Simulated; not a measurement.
**GeSiH7O2F: molecular dynamics (part 2 of 3)**

Continued. System: GeSiH7O2F. Method: RKS BHLYP/def2-SVP. It belongs to a series of runs on one base structure; here: dynamics from the highest image of the converged band.

Geometry of the input (Å):
```
Ge -0.2345  -0.0620  0.0121
O  0.1069  0.3318  1.8893
H  -0.6204  0.4718  2.5097
F  1.1867  0.1281  -0.9388
H  -1.0607  1.1790  -0.2616
O  -1.3014  -1.3828  -0.3649
H  -0.8859  -2.2455  -0.3257
Si 1.5198  -2.2692  1.1440
H  1.0116  -3.0898  -0.0059
H  2.9782  -2.1103  0.8988
H  1.3843  -3.1988  2.3081
H  0.6400  -0.6042  1.9524
```

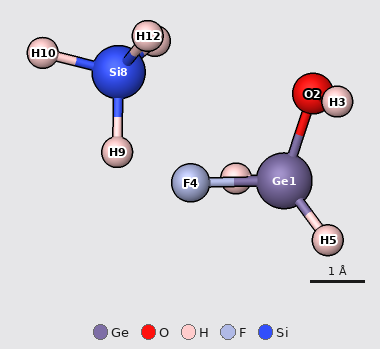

Figure 1. The geometry at step 149 of the log (ball-and-stick view, seen at a tilt; atoms are numbered from 1 in the order of the input).

**What the program printed, continued**
```
md step    98: t =    49.00 fs  T =  1307.3 K  F+E_penalty+E_count = -71302.55211587 eV  E_kin = 1.689832 eV  conserved = -71300.86228381 eV  (32 SCF iters)
md step    99: t =    49.50 fs  T =  1411.1 K  F+E_penalty+E_count = -71302.68674696 eV  E_kin = 1.824004 eV  conserved = -71300.86274269 eV  (31 SCF iters)
md step   100: t =    50.00 fs  T =  1529.3 K  F+E_penalty+E_count = -71302.84019270 eV  E_kin = 1.976806 eV  conserved = -71300.86338702 eV  (31 SCF iters)
md step   101: t =    50.50 fs  T =  1654.4 K  F+E_penalty+E_count = -71303.00272103 eV  E_kin = 2.138425 eV  conserved = -71300.86429633 eV  (31 SCF iters)
md step   102: t =    51.00 fs  T =  1775.8 K  F+E_penalty+E_count = -71303.16092257 eV  E_kin = 2.295339 eV  conserved = -71300.86558400 eV  (31 SCF iters)
md step   103: t =    51.50 fs  T =  1879.2 K  F+E_penalty+E_count = -71303.29634769 eV  E_kin = 2.429008 eV  conserved = -71300.86733938 eV  (31 SCF iters)
md step   104: t =    52.00 fs  T =  1945.9 K  F+E_penalty+E_count = -71303.38477391 eV  E_kin = 2.515294 eV  conserved = -71300.86948014 eV  (31 SCF iters)
md step   105: t =    52.50 fs  T =  1954.8 K  F+E_penalty+E_count = -71303.39827897 eV  E_kin = 2.526757 eV  conserved = -71300.87152213 eV  (31 SCF iters)
md step   106: t =    53.00 fs  T =  1888.4 K  F+E_penalty+E_count = -71303.31336400 eV  E_kin = 2.440990 eV  conserved = -71300.87237401 eV  (31 SCF iters)
md step   107: t =    53.50 fs  T =  1745.9 K  F+E_penalty+E_count = -71303.12736852 eV  E_kin = 2.256783 eV  conserved = -71300.87058522 eV  (31 SCF iters)
md step   108: t =    54.00 fs  T =  1557.2 K  F+E_penalty+E_count = -71302.87835325 eV  E_kin = 2.012810 eV  conserved = -71300.86554323 eV  (31 SCF iters)
md step   109: t =    54.50 fs  T =  1385.8 K  F+E_penalty+E_count = -71302.65050758 eV  E_kin = 1.791342 eV  conserved = -71300.85916539 eV  (28 SCF iters)
md step   110: t =    55.00 fs  T =  1305.2 K  F+E_penalty+E_count = -71302.54282323 eV  E_kin = 1.687139 eV  conserved = -71300.85568393 eV  (32 SCF iters)
md step   111: t =    55.50 fs  T =  1353.7 K  F+E_penalty+E_count = -71302.60771807 eV  E_kin = 1.749848 eV  conserved = -71300.85787042 eV  (32 SCF iters)
md step   112: t =    56.00 fs  T =  1507.5 K  F+E_penalty+E_count = -71302.81241201 eV  E_kin = 1.948573 eV  conserved = -71300.86383915 eV  (31 SCF iters)
md step   113: t =    56.50 fs  T =  1698.6 K  F+E_penalty+E_count = -71303.06499567 eV  E_kin = 2.195669 eV  conserved = -71300.86932676 eV  (31 SCF iters)
md step   114: t =    57.00 fs  T =  1859.6 K  F+E_penalty+E_count = -71303.27553017 eV  E_kin = 2.403695 eV  conserved = -71300.87183545 eV  (31 SCF iters)
md step   115: t =    57.50 fs  T =  1952.5 K  F+E_penalty+E_count = -71303.39532162 eV  E_kin = 2.523783 eV  conserved = -71300.87153840 eV  (31 SCF iters)
md step   116: t =    58.00 fs  T =  1971.6 K  F+E_penalty+E_count = -71303.41821504 eV  E_kin = 2.548454 eV  conserved = -71300.86976150 eV  (31 SCF iters)
md step   117: t =    58.50 fs  T =  1930.5 K  F+E_penalty+E_count = -71303.36303516 eV  E_kin = 2.495385 eV  conserved = -71300.86765044 eV  (31 SCF iters)
md step   118: t =    59.00 fs  T =  1849.7 K  F+E_penalty+E_count = -71303.25669283 eV  E_kin = 2.390908 eV  conserved = -71300.86578487 eV  (31 SCF iters)
md step   119: t =    59.50 fs  T =  1748.7 K  F+E_penalty+E_count = -71303.12471048 eV  E_kin = 2.260373 eV  conserved = -71300.86433762 eV  (31 SCF iters)
md step   120: t =    60.00 fs  T =  1643.6 K  F+E_penalty+E_count = -71302.98775348 eV  E_kin = 2.124458 eV  conserved = -71300.86329515 eV  (31 SCF iters)
md step   121: t =    60.50 fs  T =  1546.2 K  F+E_penalty+E_count = -71302.86116346 eV  E_kin = 1.998569 eV  conserved = -71300.86259439 eV  (31 SCF iters)
md step   122: t =    61.00 fs  T =  1464.8 K  F+E_penalty+E_count = -71302.75551752 eV  E_kin = 1.893352 eV  conserved = -71300.86216570 eV  (32 SCF iters)
md step   123: t =    61.50 fs  T =  1404.5 K  F+E_penalty+E_count = -71302.67744446 eV  E_kin = 1.815502 eV  conserved = -71300.86194197 eV  (32 SCF iters)
md step   124: t =    62.00 fs  T =  1368.3 K  F+E_penalty+E_count = -71302.63051588 eV  E_kin = 1.768658 eV  conserved = -71300.86185791 eV  (32 SCF iters)
md step   125: t =    62.50 fs  T =  1357.2 K  F+E_penalty+E_count = -71302.61618375 eV  E_kin = 1.754331 eV  conserved = -71300.86185298 eV  (32 SCF iters)
md step   126: t =    63.00 fs  T =  1371.5 K  F+E_penalty+E_count = -71302.63465895 eV  E_kin = 1.772771 eV  conserved = -71300.86188747 eV  (32 SCF iters)
md step   127: t =    63.50 fs  T =  1410.8 K  F+E_penalty+E_count = -71302.68549384 eV  E_kin = 1.823538 eV  conserved = -71300.86195625 eV  (27 SCF iters)
md step   128: t =    64.00 fs  T =  1474.2 K  F+E_penalty+E_count = -71302.76763951 eV  E_kin = 1.905544 eV  conserved = -71300.86209562 eV  (32 SCF iters)
md step   129: t =    64.50 fs  T =  1560.1 K  F+E_penalty+E_count = -71302.87889405 eV  E_kin = 2.016522 eV  conserved = -71300.86237226 eV  (32 SCF iters)
md step   130: t =    65.00 fs  T =  1664.9 K  F+E_penalty+E_count = -71303.01491612 eV  E_kin = 2.152055 eV  conserved = -71300.86286155 eV  (32 SCF iters)
md step   131: t =    65.50 fs  T =  1782.9 K  F+E_penalty+E_count = -71303.16815086 eV  E_kin = 2.304523 eV  conserved = -71300.86362768 eV  (32 SCF iters)
md step   132: t =    66.00 fs  T =  1904.9 K  F+E_penalty+E_count = -71303.32697687 eV  E_kin = 2.462255 eV  conserved = -71300.86472152 eV  (31 SCF iters)
md step   133: t =    66.50 fs  T =  2018.4 K  F+E_penalty+E_count = -71303.47516668 eV  E_kin = 2.608990 eV  conserved = -71300.86617698 eV  (32 SCF iters)
md step   134: t =    67.00 fs  T =  2107.2 K  F+E_penalty+E_count = -71303.59175851 eV  E_kin = 2.723781 eV  conserved = -71300.86797723 eV  (31 SCF iters)
md step   135: t =    67.50 fs  T =  2152.3 K  F+E_penalty+E_count = -71303.65195833 eV  E_kin = 2.782034 eV  conserved = -71300.86992396 eV  (31 SCF iters)
md step   136: t =    68.00 fs  T =  2134.8 K  F+E_penalty+E_count = -71303.63088710 eV  E_kin = 2.759443 eV  conserved = -71300.87144400 eV  (31 SCF iters)
md step   137: t =    68.50 fs  T =  2043.4 K  F+E_penalty+E_count = -71303.51274916 eV  E_kin = 2.641255 eV  conserved = -71300.87149407 eV  (31 SCF iters)
md step   138: t =    69.00 fs  T =  1885.4 K  F+E_penalty+E_count = -71303.30608617 eV  E_kin = 2.437131 eV  conserved = -71300.86895520 eV  (31 SCF iters)
md step   139: t =    69.50 fs  T =  1697.8 K  F+E_penalty+E_count = -71303.05839525 eV  E_kin = 2.194572 eV  conserved = -71300.86382309 eV  (31 SCF iters)
md step   140: t =    70.00 fs  T =  1543.0 K  F+E_penalty+E_count = -71302.85292604 eV  E_kin = 1.994517 eV  conserved = -71300.85840882 eV  (32 SCF iters)
md step   141: t =    70.50 fs  T =  1482.6 K  F+E_penalty+E_count = -71302.77276926 eV  E_kin = 1.916372 eV  conserved = -71300.85639683 eV  (32 SCF iters)
md step   142: t =    71.00 fs  T =  1538.6 K  F+E_penalty+E_count = -71302.84812664 eV  E_kin = 1.988775 eV  conserved = -71300.85935209 eV  (32 SCF iters)
md step   143: t =    71.50 fs  T =  1678.5 K  F+E_penalty+E_count = -71303.03456985 eV  E_kin = 2.169652 eV  conserved = -71300.86491833 eV  (31 SCF iters)
md step   144: t =    72.00 fs  T =  1838.5 K  F+E_penalty+E_count = -71303.24591822 eV  E_kin = 2.376472 eV  conserved = -71300.86944640 eV  (32 SCF iters)
md step   145: t =    72.50 fs  T =  1961.9 K  F+E_penalty+E_count = -71303.40706676 eV  E_kin = 2.535892 eV  conserved = -71300.87117495 eV  (28 SCF iters)
md step   146: t =    73.00 fs  T =  2020.6 K  F+E_penalty+E_count = -71303.48235736 eV  E_kin = 2.611818 eV  conserved = -71300.87053924 eV  (31 SCF iters)
md step   147: t =    73.50 fs  T =  2014.2 K  F+E_penalty+E_count = -71303.47227360 eV  E_kin = 2.603490 eV  conserved = -71300.86878318 eV  (31 SCF iters)
md step   148: t =    74.00 fs  T =  1957.0 K  F+E_penalty+E_count = -71303.39656319 eV  E_kin = 2.529677 eV  conserved = -71300.86688592 eV  (33 SCF iters)
md step   149: t =    74.50 fs  T =  1867.9 K  F+E_penalty+E_count = -71303.27967679 eV  E_kin = 2.414383 eV  conserved = -71300.86529341 eV  (32 SCF iters)
md step   150: t =    75.00 fs  T =  1763.3 K  F+E_penalty+E_count = -71303.14338731 eV  E_kin = 2.279296 eV  conserved = -71300.86409109 eV  (32 SCF iters)
md step   151: t =    75.50 fs  T =  1656.8 K  F+E_penalty+E_count = -71303.00478753 eV  E_kin = 2.141570 eV  conserved = -71300.86321781 eV  (32 SCF iters)
md step   152: t =    76.00 fs  T =  1558.2 K  F+E_penalty+E_count = -71302.87667451 eV  E_kin = 2.014078 eV  conserved = -71300.86259607 eV  (33 SCF iters)
md step   153: t =    76.50 fs  T =  1474.7 K  F+E_penalty+E_count = -71302.76838816 eV  E_kin = 1.906214 eV  conserved = -71300.86217430 eV  (33 SCF iters)
md step   154: t =    77.00 fs  T =  1411.5 K  F+E_penalty+E_count = -71302.68639122 eV  E_kin = 1.824466 eV  conserved = -71300.86192558 eV  (33 SCF iters)
md step   155: t =    77.50 fs  T =  1371.4 K  F+E_penalty+E_count = -71302.63455714 eV  E_kin = 1.772726 eV  conserved = -71300.86183162 eV  (33 SCF iters)
md step   156: t =    78.00 fs  T =  1355.8 K  F+E_penalty+E_count = -71302.61438602 eV  E_kin = 1.752519 eV  conserved = -71300.86186680 eV  (33 SCF iters)
md step   157: t =    78.50 fs  T =  1364.2 K  F+E_penalty+E_count = -71302.62537348 eV  E_kin = 1.763382 eV  conserved = -71300.86199138 eV  (33 SCF iters)
md step   158: t =    79.00 fs  T =  1395.2 K  F+E_penalty+E_count = -71302.66562087 eV  E_kin = 1.803462 eV  conserved = -71300.86215869 eV  (33 SCF iters)
md step   159: t =    79.50 fs  T =  1446.9 K  F+E_penalty+E_count = -71302.73256796 eV  E_kin = 1.870236 eV  conserved = -71300.86233183 eV  (33 SCF iters)
md step   160: t =    80.00 fs  T =  1517.1 K  F+E_penalty+E_count = -71302.82354924 eV  E_kin = 1.961037 eV  conserved = -71300.86251199 eV  (33 SCF iters)
md step   161: t =    80.50 fs  T =  1603.8 K  F+E_penalty+E_count = -71302.93578770 eV  E_kin = 2.073033 eV  conserved = -71300.86275441 eV  (33 SCF iters)
md step   162: t =    81.00 fs  T =  1703.9 K  F+E_penalty+E_count = -71303.06559702 eV  E_kin = 2.202436 eV  conserved = -71300.86316055 eV  (32 SCF iters)
md step   163: t =    81.50 fs  T =  1812.7 K  F+E_penalty+E_count = -71303.20690543 eV  E_kin = 2.343052 eV  conserved = -71300.86385372 eV  (27 SCF iters)
md step   164: t =    82.00 fs  T =  1922.2 K  F+E_penalty+E_count = -71303.34953316 eV  E_kin = 2.484593 eV  conserved = -71300.86494045 eV  (32 SCF iters)
md step   165: t =    82.50 fs  T =  2020.2 K  F+E_penalty+E_count = -71303.47783157 eV  E_kin = 2.611357 eV  conserved = -71300.86647505 eV  (31 SCF iters)
md step   166: t =    83.00 fs  T =  2090.3 K  F+E_penalty+E_count = -71303.57033168 eV  E_kin = 2.701948 eV  conserved = -71300.86838393 eV  (31 SCF iters)
md step   167: t =    83.50 fs  T =  2112.9 K  F+E_penalty+E_count = -71303.60151831 eV  E_kin = 2.731195 eV  conserved = -71300.87032349 eV  (31 SCF iters)
md step   168: t =    84.00 fs  T =  2070.5 K  F+E_penalty+E_count = -71303.54776279 eV  E_kin = 2.676269 eV  conserved = -71300.87149373 eV  (31 SCF iters)
md step   169: t =    84.50 fs  T =  1956.5 K  F+E_penalty+E_count = -71303.39964046 eV  E_kin = 2.528956 eV  conserved = -71300.87068447 eV  (31 SCF iters)
md step   170: t =    85.00 fs  T =  1788.6 K  F+E_penalty+E_count = -71303.17900185 eV  E_kin = 2.311992 eV  conserved = -71300.86700969 eV  (31 SCF iters)
md step   171: t =    85.50 fs  T =  1615.4 K  F+E_penalty+E_count = -71302.94934659 eV  E_kin = 2.088008 eV  conserved = -71300.86133872 eV  (31 SCF iters)
md step   172: t =    86.00 fs  T =  1503.1 K  F+E_penalty+E_count = -71302.79987231 eV  E_kin = 1.942953 eV  conserved = -71300.85691930 eV  (31 SCF iters)
md step   173: t =    86.50 fs  T =  1501.0 K  F+E_penalty+E_count = -71302.79727971 eV  E_kin = 1.940174 eV  conserved = -71300.85710534 eV  (32 SCF iters)
md step   174: t =    87.00 fs  T =  1606.7 K  F+E_penalty+E_count = -71302.93865910 eV  E_kin = 2.076884 eV  conserved = -71300.86177547 eV  (31 SCF iters)
md step   175: t =    87.50 fs  T =  1768.4 K  F+E_penalty+E_count = -71303.15323077 eV  E_kin = 2.285786 eV  conserved = -71300.86744491 eV  (31 SCF iters)
md step   176: t =    88.00 fs  T =  1919.0 K  F+E_penalty+E_count = -71303.35143915 eV  E_kin = 2.480520 eV  conserved = -71300.87091944 eV  (31 SCF iters)
md step   177: t =    88.50 fs  T =  2012.3 K  F+E_penalty+E_count = -71303.47255195 eV  E_kin = 2.601099 eV  conserved = -71300.87145312 eV  (31 SCF iters)
md step   178: t =    89.00 fs  T =  2033.7 K  F+E_penalty+E_count = -71303.49882226 eV  E_kin = 2.628783 eV  conserved = -71300.87003965 eV  (31 SCF iters)
md step   179: t =    89.50 fs  T =  1992.5 K  F+E_penalty+E_count = -71303.44342728 eV  E_kin = 2.575470 eV  conserved = -71300.86795684 eV  (31 SCF iters)
md step   180: t =    90.00 fs  T =  1908.0 K  F+E_penalty+E_count = -71303.33228982 eV  E_kin = 2.466267 eV  conserved = -71300.86602328 eV  (31 SCF iters)
md step   181: t =    90.50 fs  T =  1800.2 K  F+E_penalty+E_count = -71303.19143648 eV  E_kin = 2.326891 eV  conserved = -71300.86454583 eV  (27 SCF iters)
md step   182: t =    91.00 fs  T =  1685.0 K  F+E_penalty+E_count = -71303.04160529 eV  E_kin = 2.178081 eV  conserved = -71300.86352435 eV  (31 SCF iters)
md step   183: t =    91.50 fs  T =  1574.1 K  F+E_penalty+E_count = -71302.89756485 eV  E_kin = 2.034721 eV  conserved = -71300.86284428 eV  (31 SCF iters)
md step   184: t =    92.00 fs  T =  1475.3 K  F+E_penalty+E_count = -71302.76939545 eV  E_kin = 1.907008 eV  conserved = -71300.86238750 eV  (32 SCF iters)
md step   185: t =    92.50 fs  T =  1394.0 K  F+E_penalty+E_count = -71302.66402242 eV  E_kin = 1.801948 eV  conserved = -71300.86207430 eV  (32 SCF iters)
md step   186: t =    93.00 fs  T =  1334.1 K  F+E_penalty+E_count = -71302.58628191 eV  E_kin = 1.724415 eV  conserved = -71300.86186727 eV  (32 SCF iters)
md step   187: t =    93.50 fs  T =  1297.9 K  F+E_penalty+E_count = -71302.53940438 eV  E_kin = 1.677646 eV  conserved = -71300.86175854 eV  (32 SCF iters)
md step   188: t =    94.00 fs  T =  1286.8 K  F+E_penalty+E_count = -71302.52509154 eV  E_kin = 1.663341 eV  conserved = -71300.86175061 eV  (32 SCF iters)
md step   189: t =    94.50 fs  T =  1301.0 K  F+E_penalty+E_count = -71302.54345822 eV  E_kin = 1.681618 eV  conserved = -71300.86184032 eV  (32 SCF iters)
md step   190: t =    95.00 fs  T =  1339.2 K  F+E_penalty+E_count = -71302.59307710 eV  E_kin = 1.731063 eV  conserved = -71300.86201413 eV  (31 SCF iters)
md step   191: t =    95.50 fs  T =  1399.5 K  F+E_penalty+E_count = -71302.67121419 eV  E_kin = 1.808962 eV  conserved = -71300.86225262 eV  (32 SCF iters)
md step   192: t =    96.00 fs  T =  1478.9 K  F+E_penalty+E_count = -71302.77414716 eV  E_kin = 1.911595 eV  conserved = -71300.86255226 eV  (32 SCF iters)
md step   193: t =    96.50 fs  T =  1573.8 K  F+E_penalty+E_count = -71302.89725524 eV  E_kin = 2.034305 eV  conserved = -71300.86295038 eV  (32 SCF iters)
md step   194: t =    97.00 fs  T =  1679.5 K  F+E_penalty+E_count = -71303.03452050 eV  E_kin = 2.170983 eV  conserved = -71300.86353787 eV  (32 SCF iters)
md step   195: t =    97.50 fs  T =  1789.3 K  F+E_penalty+E_count = -71303.17725700 eV  E_kin = 2.312807 eV  conserved = -71300.86445040 eV  (31 SCF iters)
md step   196: t =    98.00 fs  T =  1892.7 K  F+E_penalty+E_count = -71303.31228590 eV  E_kin = 2.446470 eV  conserved = -71300.86581575 eV  (31 SCF iters)
md step   197: t =    98.50 fs  T =  1974.9 K  F+E_penalty+E_count = -71303.42040804 eV  E_kin = 2.552758 eV  conserved = -71300.86765032 eV  (31 SCF iters)
md step   198: t =    99.00 fs  T =  2016.9 K  F+E_penalty+E_count = -71303.47678094 eV  E_kin = 2.607084 eV  conserved = -71300.86969736 eV  (31 SCF iters)
md step   199: t =    99.50 fs  T =  1999.3 K  F+E_penalty+E_count = -71303.45555092 eV  E_kin = 2.584309 eV  conserved = -71300.87124165 eV  (27 SCF iters)
these checks for a lower state are left out or cut short: starts, cluster_reference, orbital_swaps, neighbouring_geometries, increment
1308 factors; integrals over basis functions are off by at most 6.8e-4 eV
mean field -71303.34107580 eV, -2620.3494533950 hartree, gradient 1.3e-5 eV, S^2 0.000000; 0 other end points of the search recorded, 0 dependent functions left out
the calculation of the forces begins
reference -71303.34128150 eV, -2620.3494609546 hartree; 39, 39 occupied and 88, 88 virtual orbitals, 1308 factors
1308 factors; integrals over basis functions are off by at most 6.8e-4 eV
mean field evaluation 1600: about -71296.2335 eV, gradient 6.5e1 eV
mean field -71303.34107580 eV, -2620.3494533950 hartree, gradient 1.3e-5 eV, S^2 0.000000; 1 other end points of the search recorded, 0 dependent functions left out
the calculation of the forces begins
reference -71303.34128150 eV, -2620.3494609546 hartree; 39, 39 occupied and 88, 88 virtual orbitals, 1308 factors
md step   200: t =   100.00 fs  T =  1910.9 K  F+E_penalty+E_count = -71303.34107580 eV  E_kin = 2.469972 eV  conserved = -71300.87110380 eV  (27 SCF iters)
```

Cost: the BHLYP/def2-SVP dynamics run behind this (12 atoms in its input) took 3 min on 4 threads of AMD EPYC 9R45 (Zen 5), with a peak memory of 0.36 GiB. Command: `dft run input.yaml --threads 4 --pin off --max-ram 5120MiB --backend cpu --events-out ev --progress --plain --runs-dir out`. The host was shared, and the program was a development build.
